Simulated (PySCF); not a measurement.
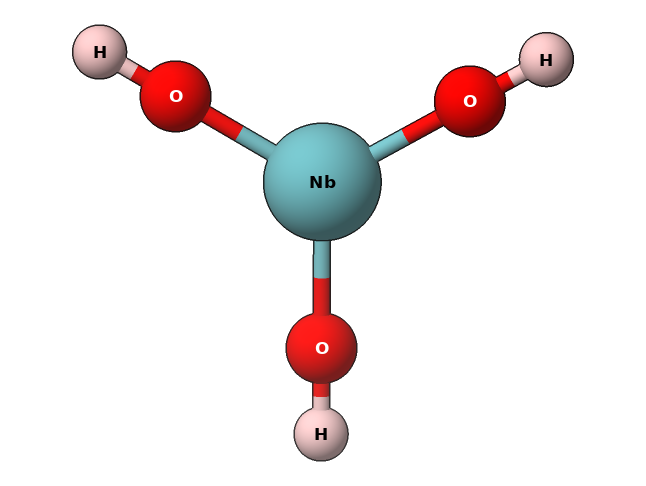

A ball-and-stick model of a molecule.

The species is neutral and a spin singlet. Computed geometry: PBE0/def2-SVP with core potentials optimisation. Other spin states may lie lower.

> Which formula does it have?

H₃NbO₃, 7 atoms: 3 hydrogen, 1 niobium and 3 oxygen.

> How many atoms are distinct by symmetry?

3: 1 Nb, 3 O, 3 H.

Cost: the run behind this (7 atoms in its input) took 42 s (wall time) on 4 threads (processor not recorded).
